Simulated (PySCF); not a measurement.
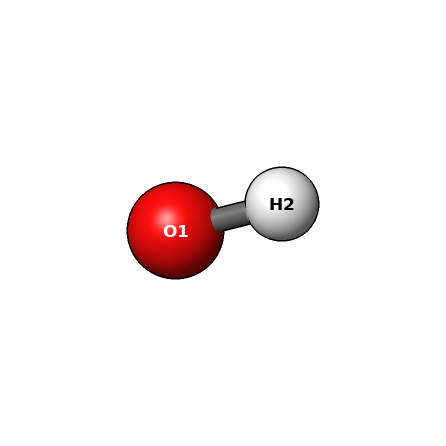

Charge 0, doublet. The computed structure is the end point of a PBE0-D3(BJ)/def2-SVP optimisation. No frequency run is at hand to confirm it as a minimum. Level of theory: UKS PBE, IGLO-III on O, pcH-1 on H, non-relativistic (PySCF 2.14.0).

Give the isotropic hyperfine couplings (Fermi-contact term alone) of O1, H2.

| atom | isotope | a_iso (MHz) |
| --- | --- | --- |
| O1 | 17O | −23.5 |
| H2 | 1H | −64.6 |

The run warned: orbitally degenerate or nearly so: second-order g, spin-orbit hyperfine and D do not apply.

Cost: the PySCF run behind this (2 atoms in its input) took 0.7 s of wall time on one thread (processor not recorded).
